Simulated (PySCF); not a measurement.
C$_{6}$H$_{3}$O$_{2}$ (SMILES CC#CC#CC(=O)[O-]) (charge −1)

```yaml
atoms:
  - { symbol: C, position_ang: [-2.2226, 2.0655, 0.3962] }
  - { symbol: C, position_ang: [-1.1623, 1.0839, 0.2827] }
  - { symbol: C, position_ang: [-0.2802, 0.2638, 0.1877] }
  - { symbol: C, position_ang: [0.7130, -0.6602, 0.0843] }
  - { symbol: C, position_ang: [1.5975, -1.4860, -0.0090] }
  - { symbol: C, position_ang: [2.7056, -2.5145, -0.1273] }
  - { symbol: O, position_ang: [3.8315, -2.0328, -0.3029] }
  - { symbol: O, position_ang: [2.3264, -3.6880, -0.0319] }
  - { symbol: H, position_ang: [-3.1999, 1.5781, 0.3551] }
  - { symbol: H, position_ang: [-2.1423, 2.6033, 1.3440] }
  - { symbol: H, position_ang: [-2.1613, 2.7896, -0.4199] }
```

Geometry: GFN2-xTB.

These are results of PBE0/pcSseg-1, SCF density, gas phase, non-relativistic (PySCF 2.14.0), not measurements.

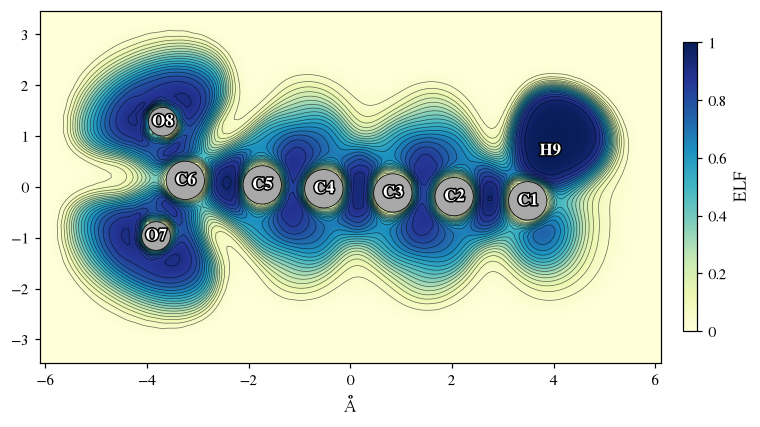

Figure 1. Electron localisation function on the plane of atoms C5, C6 and O8. Grey discs cover the atomic cores.

What do the fields say about this system?

The section cuts through C, O and H sites.
C–C (1.21 Å): the ELF peaks at about 0.85 between the atoms: a short, multiple covalent bond.
C–O (1.24 Å): the ELF peaks at about 0.85 between the atoms, as expected for a polar covalent bond.
C–H (1.09 Å): the ELF climbs to about 1 towards the hydrogen, as it does in any bond to H: a covalent bond by its length.
C–C (1.36 Å): the ELF peaks at about 0.95 between the atoms (a covalent bond).
The ELF also peaks beside O7 and O8, away from the bonds: lone-pair regions.

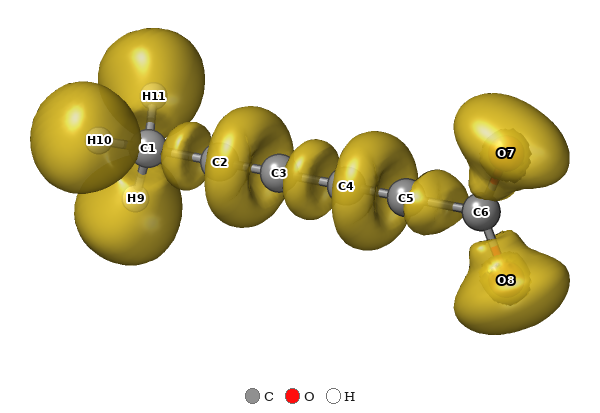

Figure 2. Isosurface of the ELF at 0.75 (yellow), seen at a tilt. Only the valence region is drawn (cores and ρ < 0.01 e/Å³ removed).

What do the ELF domains correspond to?

At this value the surface marks out five regions between bonded C–C atoms (shared pairs), three regions around hydrogen nuclei and two regions on O in which the atom's valence shell and bonds are merged.

The PBE0/pcSseg-1 NMR shielding run behind this (11 atoms in its input) took 22 s of wall time on one thread of Arm Neoverse V1, with a peak memory of 0.83 GiB. The host was shared with other jobs.
